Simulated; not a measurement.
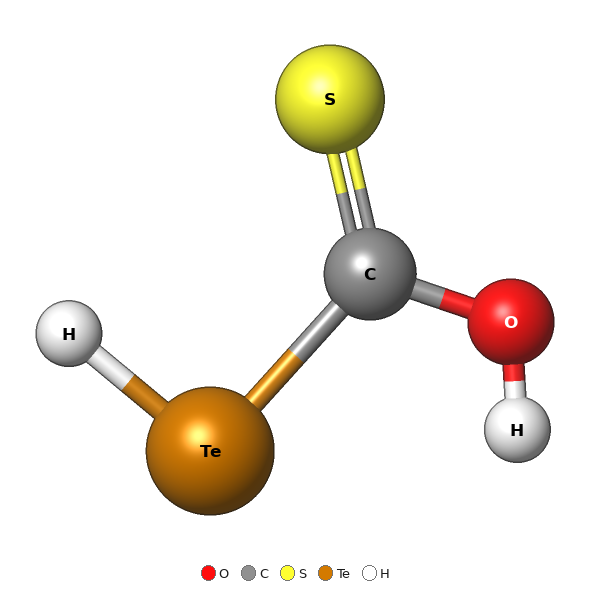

The structure as it stands in the input.

Input:

```yaml
crystal:
  periodic: [false, false, false]
  atoms:
    - {symbol: O, position_ang: [1.293014, -0.350143, -0.865228]}
    - {symbol: C, position_ang: [0.359018, -0.366023, 0.088304]}
    - {symbol: S, position_ang: [0.422342, -1.395130, 1.321802]}
    - {symbol: Te, position_ang: [-1.178314, 1.091491, -0.211832]}
    - {symbol: H, position_ang: [1.120115, 0.320550, -1.537522]}
    - {symbol: H, position_ang: [-1.974076, 0.635255, 1.158375]}
basis:
  gaussian: {orbitals: def2-SVP}
magnetization: {spin_polarized: true, initial_magnetization: 0}
hamiltonian: {xc: {name: BLYP}, dispersion: d3bjatm}
md: {timestep: 0.5 fs, n_steps: 20, ensemble: nvt_langevin, temperature: 1500, initial_velocities: maxwell_boltzmann, friction: 0.01, seed: 370}
```

Command:

```sh
dft run in.yaml --threads 2 --pin off --events-out ev --progress --plain --max-ram 4352MiB
```

Result (its end):

```
mean field -21235.60062137 eV, -780.3939288281 hartree, gradient 1.1e-5 eV, S^2 0.000000; 1 other end points of the search recorded, 0 dependent functions left out
the calculation of the forces begins
reference -21235.60089769 eV, -780.3939389830 hartree; 28, 28 occupied and 54, 54 virtual orbitals, 942 factors
md step    20: t =    10.00 fs  T =   646.6 K  F+E_penalty+E_count = -21235.99006327 eV  E_kin = 0.501470 eV  (31 SCF iters, 3 dispersion substeps)
Total energy: -21235.99033960 eV, -780.4082507091 hartree
Atom 0 at     1.312945    -0.324974    -0.847708 Å, force    -0.468947    -0.388086     2.652519 eV/Å
Atom 1 at     0.321426    -0.241542     0.285620 Å, force     2.211972    -1.630155    -3.326035 eV/Å
Atom 2 at     0.371082    -1.473613     1.324008 Å, force     0.094267     0.050728     0.931450 eV/Å
Atom 3 at    -1.163465     1.093906    -0.226167 Å, force    -1.765228     0.737169     1.019862 eV/Å
Atom 4 at     1.109174     0.112437    -1.685890 Å, force    -0.696385     0.714630    -0.284378 eV/Å
Atom 5 at    -2.186321     0.517155     1.123984 Å, force     0.624322     0.515714    -0.993418 eV/Å
Dipole moment:    -0.346814     0.424965    -0.375991 e Å
```

The calculation finished and met its thresholds.

Cost: the run behind this (6 atoms in its input) took 47 s of wall time on 2 threads of Arm Neoverse V1. The host was shared with other jobs. The program was a development build.
